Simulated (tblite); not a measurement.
## C₃H₁₁AlN₂S₂: frequency calculation

- system: C₃H₁₁AlN₂S₂
- method: GFN2-xTB harmonic vibrations, gas phase (tblite 0.8.0)

It belongs to a series of runs on one base structure; here: H on C replaced by CH=NH.

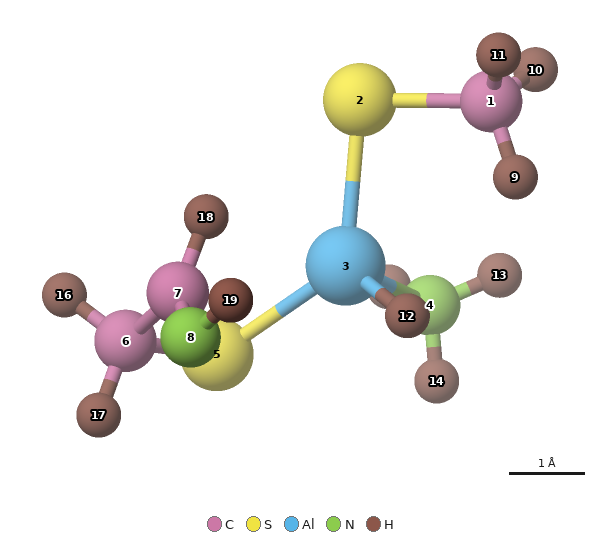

*The structure as given in the input (ball-and-stick view, seen at a tilt; atoms are numbered from 1 in the order of the input). Sticks mark near contacts.*

### Summary

```tsv
quantity	value
outcome	converged
total energy	−693.1161 eV
zero-point energy	87.5340 kcal/mol
hardware	1 CPU thread, shared host
wall time	1 s
peak memory	0.18 GiB
```

### The input
```
{"job": {"kind": "ir", "xc": "GFN2-xTB", "basis": "xTB"}, "charge": 0, "multiplicity": 1}
C     -2.440983     1.766568    -0.440874
S     -1.378114     1.293809     0.967489
Al    -0.294050    -0.280621    -0.172545
N     -1.770371    -1.743135    -0.373182
S      1.104895    -1.804848     0.675910
C      2.632416    -0.823031     0.898758
C      2.409103     0.480561     0.237473
N      3.079937     0.833999    -0.756518
H     -2.145148     1.229913    -1.342015
H     -3.473213     1.545997    -0.185376
H     -2.327264     2.833852    -0.600885
H     -0.073641     0.086284    -1.650164
H     -2.695743    -1.467482    -0.697528
H     -1.406685    -2.450781    -1.009782
H     -1.874880    -2.189118     0.541490
H      2.797103    -0.716910     1.971056
H      3.453979    -1.367373     0.436341
H      1.569396     1.060287     0.689145
H      2.823460     1.721281    -1.181091
```

The first line tells a small driver script what to run in tblite; the rest is the geometry in Å.

Command:
```bash
OMP_NUM_THREADS=1 python <driver script> task.json out
```

### What the program printed
```
mode    cm-1     km/mol
  1     -45.7      5.41
  2      41.8      4.41
  3      58.4      7.36
  4      74.3      5.52
  5      91.4      2.95
  6      99.8      5.61
  7     112.4     11.47
  8     119.2      4.49
  9     146.4      0.38
 10     162.0      8.90
 11     169.3      1.76
 12     305.1     20.16
 13     350.7      5.32
 14     376.2     34.82
 15     402.6     28.02
 16     412.5     54.69
 17     440.9     17.51
 18     522.7     48.38
 19     542.5    240.18
 20     638.1    509.26
 21     669.4     23.02
 22     715.5     53.45
 23     779.7      8.67
 24     894.9      1.90
 25     941.9      3.51
 26     947.8      1.03
 27     969.2     39.08
 28    1020.2     53.93
 29    1063.7     21.09
 30    1186.7      4.17
 31    1208.6     68.87
 32    1242.4    311.44
 33    1319.5      7.15
 34    1331.7     37.05
 35    1425.4      2.80
 36    1450.1      1.10
 37    1464.0     47.78
 38    1470.8     39.66
 39    1471.5     19.00
 40    1736.7    165.82
 41    1794.0    249.44
 42    2632.1    170.09
 43    2963.3      7.40
 44    2977.8      5.01
 45    3011.8      7.46
 46    3025.7     14.02
 47    3042.6      6.12
 48    3315.0     42.55
 49    3351.5      5.31
 50    3367.4     49.60
 51    3373.6      7.77
```

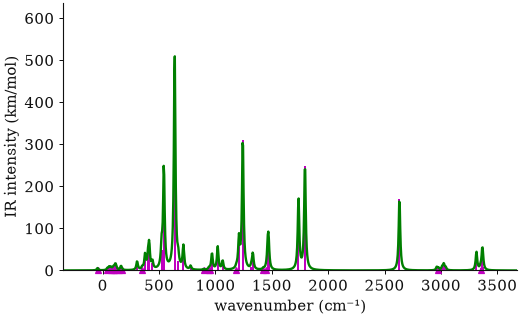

*Harmonic infrared spectrum, unscaled: sticks (degenerate modes added up, dark ones marked on the axis) with a Lorentzian envelope of 16 cm⁻¹ full width, scaled to the tallest stick; imaginary modes are drawn at negative wavenumbers.*

51 modes from 46i to 3374 cm⁻¹, 1 imaginary beyond 8i (46i cm⁻¹): not a clean minimum; so soft a mode can be a shallow saddle, an incomplete relaxation or noise of the force constants. The strongest line is at 638 cm⁻¹ (509 km/mol).

Hardware used: one thread of Arm Neoverse V1. The machine was shared with other jobs.
